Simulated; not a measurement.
**AlH₃SCl₂O: molecular dynamics (part 1 of 3)**

The run: molecular dynamics of AlH₃SCl₂O. Method and program: RKS PBE-D4/6-31G*.

It belongs to a series of runs on one base structure; here: dynamics from the highest image of the converged band. Figures and captions count atoms from 1; the log counts them from 0 in places.

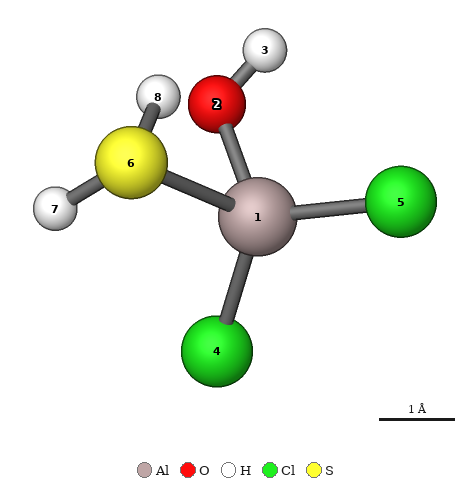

The starting structure (ball-and-stick view, seen at a tilt; atoms are numbered from 1 in the order of the input). Sticks mark near contacts. Bond lengths as drawn: Al–Cl 2.11 to 2.12 Å, Al–O 1.83 Å, Al–S 2.41 Å, H–O 0.98 Å and H–S 1.36 to 1.56 Å.

Key numbers

| quantity | value |
| --- | --- |
| outcome | finished |
| mean temperature over the second half | 305 K |
| trajectory | 200 steps, 100 fs |
| ensemble | nve |
| temperature in the input | 300.0 K |
| time step | 0.5 fs |
| potential energy (last step) | −44556.1980 eV |
| mean-field energy (last step) | −44555.9514 eV |
| largest force (length of the vector) (last step) | 1.313 eV/Å |
| hardware | 2 threads of Arm Neoverse V2, 24 GiB of memory available, shared host |
| wall time | 6.3 min (CPU time 12 min) |
| peak memory | 0.16 GiB |

Notes

So short a trajectory is not equilibrated.

The input
```yaml
crystal:
  periodic: [false, false, false]
  atoms:
    - { symbol: Al, position_ang: [0.069837, 0.347529, 0.109438] }
    - { symbol: O, position_ang: [-0.021389, -0.173252, 1.858116] }
    - { symbol: H, position_ang: [-0.852121, -0.567562, 2.194042] }
    - { symbol: Cl, position_ang: [1.796062, -0.318848, -0.914563] }
    - { symbol: Cl, position_ang: [-1.816047, 0.32114, -0.858794] }
    - { symbol: S, position_ang: [0.439887, 2.481224, 1.156058] }
    - { symbol: H, position_ang: [1.784118, 2.310192, 1.287424] }
    - { symbol: H, position_ang: [0.114652, 1.230577, 2.029278] }
basis:
  gaussian: { orbitals: "6-31G*" }
hamiltonian:
  xc: pbe
  dispersion: d4
md:
  timestep: 0.5
  n_steps: 200
  ensemble: nve
  temperature: 300.0
  initial_velocities: maxwell_boltzmann
  seed: 8873
```

Command:
```bash
dft run input.yaml --threads 2 --pin off --max-ram 3072MiB --backend cpu --events-out ev --progress --plain --runs-dir out
```

Log
```
Engine: dft, aarch64-unknown-linux-gnu
Functional definition: PBE
  parameter kappa = 0.804
  parameter beta = 0.06672455060314922
  exchange = pbe_x(kappa = kappa, mu = beta*pi^2/3)
  correlation = pbe_c(beta = beta)
1143 factors; their error is unknown
mean field evaluation 1: about -44550.2592 eV, gradient 5.6e1 eV
mean field evaluation 2: about -44521.7572 eV, gradient 1.3e2 eV
mean field evaluation 4: about -44555.8914 eV, gradient 6.8e0 eV
mean field evaluation 8: about -44555.9859 eV, gradient 1.5e-1 eV
mean field evaluation 16: about -44555.9860 eV, gradient 4.6e-5 eV
mean field -44555.98599738 eV, -1637.4022842717 hartree, gradient 4.6e-5 eV, S^2 0.000000; 0 other end points of the search recorded, 0 dependent functions left out
the calculation of the forces begins
reference -44555.98604005 eV, -1637.4022858397 hartree; 37, 37 occupied and 60, 60 virtual orbitals, 1143 factors
md step     0: t =     0.00 fs  T =   300.0 K  F+E_penalty+E_count = -44556.23643663 eV  E_kin = 0.232668 eV  conserved = -44556.00376863 eV  (26 SCF iters)
these checks for a lower state are left out or cut short: starts, cluster_reference, orbital_swaps, neighbouring_geometries, increment
1143 factors; their error is unknown
mean field -44555.98071144 eV, -1637.4020900168 hartree, gradient 1.4e-5 eV, S^2 0.000000; 0 other end points of the search recorded, 0 dependent functions left out
the calculation of the forces begins
reference -44555.98075412 eV, -1637.4020915856 hartree; 37, 37 occupied and 60, 60 virtual orbitals, 1143 factors
md step     1: t =     0.50 fs  T =   293.3 K  F+E_penalty+E_count = -44556.23104996 eV  E_kin = 0.227462 eV  conserved = -44556.00358825 eV  (28 SCF iters)
[... from here on the SCF iterations and repeated set-up lines of each step are left out, up to the last step ...]
md step     2: t =     1.00 fs  T =   276.1 K  F+E_penalty+E_count = -44556.21742140 eV  E_kin = 0.214157 eV  conserved = -44556.00326481 eV  (29 SCF iters)
md step     3: t =     1.50 fs  T =   254.7 K  F+E_penalty+E_count = -44556.20047653 eV  E_kin = 0.197538 eV  conserved = -44556.00293828 eV  (29 SCF iters)
md step     4: t =     2.00 fs  T =   235.5 K  F+E_penalty+E_count = -44556.18532730 eV  E_kin = 0.182619 eV  conserved = -44556.00270871 eV  (28 SCF iters)
md step     5: t =     2.50 fs  T =   223.1 K  F+E_penalty+E_count = -44556.17563501 eV  E_kin = 0.173007 eV  conserved = -44556.00262849 eV  (29 SCF iters)
md step     6: t =     3.00 fs  T =   219.2 K  F+E_penalty+E_count = -44556.17270522 eV  E_kin = 0.169992 eV  conserved = -44556.00271325 eV  (29 SCF iters)
md step     7: t =     3.50 fs  T =   222.1 K  F+E_penalty+E_count = -44556.17522714 eV  E_kin = 0.172285 eV  conserved = -44556.00294262 eV  (29 SCF iters)
md step     8: t =     4.00 fs  T =   227.4 K  F+E_penalty+E_count = -44556.17963688 eV  E_kin = 0.176384 eV  conserved = -44556.00325292 eV  (28 SCF iters)
md step     9: t =     4.50 fs  T =   229.1 K  F+E_penalty+E_count = -44556.18120498 eV  E_kin = 0.177677 eV  conserved = -44556.00352775 eV  (29 SCF iters)
md step    10: t =     5.00 fs  T =   222.2 K  F+E_penalty+E_count = -44556.17592441 eV  E_kin = 0.172310 eV  conserved = -44556.00361413 eV  (28 SCF iters)
md step    11: t =     5.50 fs  T =   205.6 K  F+E_penalty+E_count = -44556.16284960 eV  E_kin = 0.159452 eV  conserved = -44556.00339779 eV  (29 SCF iters)
md step    12: t =     6.00 fs  T =   184.1 K  F+E_penalty+E_count = -44556.14569259 eV  E_kin = 0.142769 eV  conserved = -44556.00292325 eV  (28 SCF iters)
md step    13: t =     6.50 fs  T =   167.0 K  F+E_penalty+E_count = -44556.13193552 eV  E_kin = 0.129483 eV  conserved = -44556.00245208 eV  (29 SCF iters)
md step    14: t =     7.00 fs  T =   163.1 K  F+E_penalty+E_count = -44556.12880602 eV  E_kin = 0.126493 eV  conserved = -44556.00231284 eV  (28 SCF iters)
md step    15: t =     7.50 fs  T =   175.1 K  F+E_penalty+E_count = -44556.13840551 eV  E_kin = 0.135784 eV  conserved = -44556.00262157 eV  (29 SCF iters)
md step    16: t =     8.00 fs  T =   197.1 K  F+E_penalty+E_count = -44556.15602774 eV  E_kin = 0.152862 eV  conserved = -44556.00316576 eV  (29 SCF iters)
md step    17: t =     8.50 fs  T =   218.8 K  F+E_penalty+E_count = -44556.17326317 eV  E_kin = 0.169659 eV  conserved = -44556.00360372 eV  (29 SCF iters)
md step    18: t =     9.00 fs  T =   231.3 K  F+E_penalty+E_count = -44556.18309856 eV  E_kin = 0.179365 eV  conserved = -44556.00373357 eV  (27 SCF iters)
md step    19: t =     9.50 fs  T =   231.5 K  F+E_penalty+E_count = -44556.18311388 eV  E_kin = 0.179543 eV  conserved = -44556.00357136 eV  (29 SCF iters)
md step    20: t =    10.00 fs  T =   222.0 K  F+E_penalty+E_count = -44556.17545710 eV  E_kin = 0.172200 eV  conserved = -44556.00325676 eV  (28 SCF iters)
md step    21: t =    10.50 fs  T =   208.7 K  F+E_penalty+E_count = -44556.16482056 eV  E_kin = 0.161883 eV  conserved = -44556.00293802 eV  (28 SCF iters)
md step    22: t =    11.00 fs  T =   197.8 K  F+E_penalty+E_count = -44556.15611617 eV  E_kin = 0.153397 eV  conserved = -44556.00271964 eV  (28 SCF iters)
md step    23: t =    11.50 fs  T =   193.5 K  F+E_penalty+E_count = -44556.15276349 eV  E_kin = 0.150109 eV  conserved = -44556.00265471 eV  (28 SCF iters)
md step    24: t =    12.00 fs  T =   197.3 K  F+E_penalty+E_count = -44556.15577808 eV  E_kin = 0.153022 eV  conserved = -44556.00275596 eV  (29 SCF iters)
md step    25: t =    12.50 fs  T =   207.0 K  F+E_penalty+E_count = -44556.16355303 eV  E_kin = 0.160555 eV  conserved = -44556.00299828 eV  (30 SCF iters)
md step    26: t =    13.00 fs  T =   217.9 K  F+E_penalty+E_count = -44556.17229200 eV  E_kin = 0.168978 eV  conserved = -44556.00331353 eV  (29 SCF iters)
md step    27: t =    13.50 fs  T =   223.8 K  F+E_penalty+E_count = -44556.17717222 eV  E_kin = 0.173591 eV  conserved = -44556.00358076 eV  (29 SCF iters)
md step    28: t =    14.00 fs  T =   220.0 K  F+E_penalty+E_count = -44556.17429192 eV  E_kin = 0.170645 eV  conserved = -44556.00364720 eV  (29 SCF iters)
md step    29: t =    14.50 fs  T =   205.8 K  F+E_penalty+E_count = -44556.16299976 eV  E_kin = 0.159594 eV  conserved = -44556.00340540 eV  (30 SCF iters)
md step    30: t =    15.00 fs  T =   186.3 K  F+E_penalty+E_count = -44556.14738055 eV  E_kin = 0.144469 eV  conserved = -44556.00291144 eV  (29 SCF iters)
md step    31: t =    15.50 fs  T =   171.2 K  F+E_penalty+E_count = -44556.13519688 eV  E_kin = 0.132765 eV  conserved = -44556.00243214 eV  (29 SCF iters)
md step    32: t =    16.00 fs  T =   169.6 K  F+E_penalty+E_count = -44556.13378855 eV  E_kin = 0.131500 eV  conserved = -44556.00228859 eV  (30 SCF iters)
md step    33: t =    16.50 fs  T =   184.1 K  F+E_penalty+E_count = -44556.14532912 eV  E_kin = 0.142747 eV  conserved = -44556.00258217 eV  (29 SCF iters)
md step    34: t =    17.00 fs  T =   209.2 K  F+E_penalty+E_count = -44556.16536838 eV  E_kin = 0.162273 eV  conserved = -44556.00309528 eV  (29 SCF iters)
md step    35: t =    17.50 fs  T =   235.3 K  F+E_penalty+E_count = -44556.18599909 eV  E_kin = 0.182499 eV  conserved = -44556.00350029 eV  (29 SCF iters)
md step    36: t =    18.00 fs  T =   254.2 K  F+E_penalty+E_count = -44556.20075981 eV  E_kin = 0.197146 eV  conserved = -44556.00361420 eV  (29 SCF iters)
md step    37: t =    18.50 fs  T =   263.1 K  F+E_penalty+E_count = -44556.20755059 eV  E_kin = 0.204087 eV  conserved = -44556.00346333 eV  (27 SCF iters)
md step    38: t =    19.00 fs  T =   264.6 K  F+E_penalty+E_count = -44556.20842963 eV  E_kin = 0.205240 eV  conserved = -44556.00318940 eV  (29 SCF iters)
md step    39: t =    19.50 fs  T =   263.8 K  F+E_penalty+E_count = -44556.20755288 eV  E_kin = 0.204615 eV  conserved = -44556.00293773 eV  (29 SCF iters)
md step    40: t =    20.00 fs  T =   265.8 K  F+E_penalty+E_count = -44556.20891088 eV  E_kin = 0.206106 eV  conserved = -44556.00280470 eV  (28 SCF iters)
md step    41: t =    20.50 fs  T =   273.2 K  F+E_penalty+E_count = -44556.21474693 eV  E_kin = 0.211915 eV  conserved = -44556.00283174 eV  (27 SCF iters)
md step    42: t =    21.00 fs  T =   286.0 K  F+E_penalty+E_count = -44556.22483391 eV  E_kin = 0.221819 eV  conserved = -44556.00301460 eV  (27 SCF iters)
md step    43: t =    21.50 fs  T =   300.7 K  F+E_penalty+E_count = -44556.23651491 eV  E_kin = 0.233207 eV  conserved = -44556.00330798 eV  (29 SCF iters)
md step    44: t =    22.00 fs  T =   311.8 K  F+E_penalty+E_count = -44556.24544125 eV  E_kin = 0.241819 eV  conserved = -44556.00362271 eV  (29 SCF iters)
md step    45: t =    22.50 fs  T =   313.6 K  F+E_penalty+E_count = -44556.24702179 eV  E_kin = 0.243195 eV  conserved = -44556.00382717 eV  (27 SCF iters, 3 dispersion substeps)
md step    46: t =    23.00 fs  T =   302.7 K  F+E_penalty+E_count = -44556.23850366 eV  E_kin = 0.234726 eV  conserved = -44556.00377741 eV  (27 SCF iters, 3 dispersion substeps)
md step    47: t =    23.50 fs  T =   280.8 K  F+E_penalty+E_count = -44556.22114890 eV  E_kin = 0.217753 eV  conserved = -44556.00339611 eV  (28 SCF iters, 3 dispersion substeps)
md step    48: t =    24.00 fs  T =   255.9 K  F+E_penalty+E_count = -44556.20123672 eV  E_kin = 0.198449 eV  conserved = -44556.00278747 eV  (29 SCF iters, 3 dispersion substeps)
md step    49: t =    24.50 fs  T =   239.9 K  F+E_penalty+E_count = -44556.18828766 eV  E_kin = 0.186023 eV  conserved = -44556.00226481 eV  (29 SCF iters, 3 dispersion substeps)
md step    50: t =    25.00 fs  T =   242.5 K  F+E_penalty+E_count = -44556.19027899 eV  E_kin = 0.188103 eV  conserved = -44556.00217641 eV  (28 SCF iters, 3 dispersion substeps)
md step    51: t =    25.50 fs  T =   265.5 K  F+E_penalty+E_count = -44556.20852663 eV  E_kin = 0.205914 eV  conserved = -44556.00261225 eV  (29 SCF iters, 3 dispersion substeps)
md step    52: t =    26.00 fs  T =   300.5 K  F+E_penalty+E_count = -44556.23637026 eV  E_kin = 0.233056 eV  conserved = -44556.00331437 eV  (29 SCF iters, 3 dispersion substeps)
md step    53: t =    26.50 fs  T =   334.0 K  F+E_penalty+E_count = -44556.26295994 eV  E_kin = 0.259064 eV  conserved = -44556.00389588 eV  (28 SCF iters, 3 dispersion substeps)
md step    54: t =    27.00 fs  T =   354.5 K  F+E_penalty+E_count = -44556.27904593 eV  E_kin = 0.274927 eV  conserved = -44556.00411866 eV  (29 SCF iters, 3 dispersion substeps)
md step    55: t =    27.50 fs  T =   356.8 K  F+E_penalty+E_count = -44556.28070710 eV  E_kin = 0.276723 eV  conserved = -44556.00398411 eV  (28 SCF iters, 3 dispersion substeps)
md step    56: t =    28.00 fs  T =   342.9 K  F+E_penalty+E_count = -44556.26959397 eV  E_kin = 0.265963 eV  conserved = -44556.00363073 eV  (28 SCF iters, 3 dispersion substeps)
md step    57: t =    28.50 fs  T =   319.4 K  F+E_penalty+E_count = -44556.25092706 eV  E_kin = 0.247705 eV  conserved = -44556.00322161 eV  (27 SCF iters, 3 dispersion substeps)
md step    58: t =    29.00 fs  T =   294.1 K  F+E_penalty+E_count = -44556.23097612 eV  E_kin = 0.228095 eV  conserved = -44556.00288068 eV  (28 SCF iters, 3 dispersion substeps)
md step    59: t =    29.50 fs  T =   273.8 K  F+E_penalty+E_count = -44556.21505314 eV  E_kin = 0.212372 eV  conserved = -44556.00268124 eV  (29 SCF iters, 3 dispersion substeps)
md step    60: t =    30.00 fs  T =   262.6 K  F+E_penalty+E_count = -44556.20628574 eV  E_kin = 0.203633 eV  conserved = -44556.00265300 eV  (28 SCF iters, 3 dispersion substeps)
md step    61: t =    30.50 fs  T =   260.9 K  F+E_penalty+E_count = -44556.20511064 eV  E_kin = 0.202323 eV  conserved = -44556.00278751 eV  (28 SCF iters, 3 dispersion substeps)
md step    62: t =    31.00 fs  T =   266.1 K  F+E_penalty+E_count = -44556.20942658 eV  E_kin = 0.206392 eV  conserved = -44556.00303431 eV  (28 SCF iters, 3 dispersion substeps)
md step    63: t =    31.50 fs  T =   273.6 K  F+E_penalty+E_count = -44556.21545792 eV  E_kin = 0.212165 eV  conserved = -44556.00329255 eV  (27 SCF iters, 3 dispersion substeps)
md step    64: t =    32.00 fs  T =   278.5 K  F+E_penalty+E_count = -44556.21938917 eV  E_kin = 0.215964 eV  conserved = -44556.00342514 eV  (27 SCF iters, 3 dispersion substeps)
md step    65: t =    32.50 fs  T =   278.7 K  F+E_penalty+E_count = -44556.21948686 eV  E_kin = 0.216170 eV  conserved = -44556.00331639 eV  (27 SCF iters, 3 dispersion substeps)
md step    66: t =    33.00 fs  T =   276.9 K  F+E_penalty+E_count = -44556.21773054 eV  E_kin = 0.214746 eV  conserved = -44556.00298418 eV  (27 SCF iters, 3 dispersion substeps)
md step    67: t =    33.50 fs  T =   279.4 K  F+E_penalty+E_count = -44556.21936804 eV  E_kin = 0.216725 eV  conserved = -44556.00264318 eV  (27 SCF iters, 3 dispersion substeps)
md step    68: t =    34.00 fs  T =   292.7 K  F+E_penalty+E_count = -44556.22959340 eV  E_kin = 0.226995 eV  conserved = -44556.00259876 eV  (27 SCF iters, 3 dispersion substeps)
md step    69: t =    34.50 fs  T =   317.3 K  F+E_penalty+E_count = -44556.24905686 eV  E_kin = 0.246071 eV  conserved = -44556.00298585 eV  (27 SCF iters, 3 dispersion substeps)
md step    70: t =    35.00 fs  T =   346.0 K  F+E_penalty+E_count = -44556.27195323 eV  E_kin = 0.268336 eV  conserved = -44556.00361700 eV  (27 SCF iters, 3 dispersion substeps)
md step    71: t =    35.50 fs  T =   367.1 K  F+E_penalty+E_count = -44556.28880175 eV  E_kin = 0.284675 eV  conserved = -44556.00412667 eV  (27 SCF iters, 3 dispersion substeps)
md step    72: t =    36.00 fs  T =   370.9 K  F+E_penalty+E_count = -44556.29188772 eV  E_kin = 0.287645 eV  conserved = -44556.00424307 eV  (28 SCF iters, 3 dispersion substeps)
md step    73: t =    36.50 fs  T =   355.2 K  F+E_penalty+E_count = -44556.27942916 eV  E_kin = 0.275504 eV  conserved = -44556.00392490 eV  (29 SCF iters, 3 dispersion substeps)
md step    74: t =    37.00 fs  T =   326.2 K  F+E_penalty+E_count = -44556.25631771 eV  E_kin = 0.252993 eV  conserved = -44556.00332449 eV  (29 SCF iters, 3 dispersion substeps)
md step    75: t =    37.50 fs  T =   295.5 K  F+E_penalty+E_count = -44556.23185004 eV  E_kin = 0.229166 eV  conserved = -44556.00268380 eV  (27 SCF iters, 3 dispersion substeps)
md step    76: t =    38.00 fs  T =   275.6 K  F+E_penalty+E_count = -44556.21599122 eV  E_kin = 0.213753 eV  conserved = -44556.00223812 eV  (27 SCF iters, 3 dispersion substeps)
md step    77: t =    38.50 fs  T =   275.4 K  F+E_penalty+E_count = -44556.21569817 eV  E_kin = 0.213557 eV  conserved = -44556.00214095 eV  (27 SCF iters, 3 dispersion substeps)
md step    78: t =    39.00 fs  T =   296.7 K  F+E_penalty+E_count = -44556.23251439 eV  E_kin = 0.230097 eV  conserved = -44556.00241712 eV  (29 SCF iters, 3 dispersion substeps)
md step    79: t =    39.50 fs  T =   334.2 K  F+E_penalty+E_count = -44556.26215305 eV  E_kin = 0.259188 eV  conserved = -44556.00296549 eV  (27 SCF iters, 3 dispersion substeps)
md step    80: t =    40.00 fs  T =   377.1 K  F+E_penalty+E_count = -44556.29603509 eV  E_kin = 0.292429 eV  conserved = -44556.00360638 eV  (27 SCF iters, 3 dispersion substeps)
md step    81: t =    40.50 fs  T =   412.6 K  F+E_penalty+E_count = -44556.32410254 eV  E_kin = 0.319967 eV  conserved = -44556.00413536 eV  (27 SCF iters, 3 dispersion substeps)
md step    82: t =    41.00 fs  T =   430.3 K  F+E_penalty+E_count = -44556.33807012 eV  E_kin = 0.333705 eV  conserved = -44556.00436507 eV  (27 SCF iters, 3 dispersion substeps)
md step    83: t =    41.50 fs  T =   425.8 K  F+E_penalty+E_count = -44556.33438479 eV  E_kin = 0.330207 eV  conserved = -44556.00417772 eV  (27 SCF iters, 3 dispersion substeps)
md step    84: t =    42.00 fs  T =   402.8 K  F+E_penalty+E_count = -44556.31598956 eV  E_kin = 0.312379 eV  conserved = -44556.00361075 eV  (27 SCF iters, 3 dispersion substeps)
md step    85: t =    42.50 fs  T =   372.2 K  F+E_penalty+E_count = -44556.29159720 eV  E_kin = 0.288679 eV  conserved = -44556.00291842 eV  (27 SCF iters, 3 dispersion substeps)
md step    86: t =    43.00 fs  T =   347.2 K  F+E_penalty+E_count = -44556.27173482 eV  E_kin = 0.269263 eV  conserved = -44556.00247218 eV  (28 SCF iters, 3 dispersion substeps)
md step    87: t =    43.50 fs  T =   336.2 K  F+E_penalty+E_count = -44556.26320536 eV  E_kin = 0.260714 eV  conserved = -44556.00249104 eV  (29 SCF iters, 3 dispersion substeps)
```
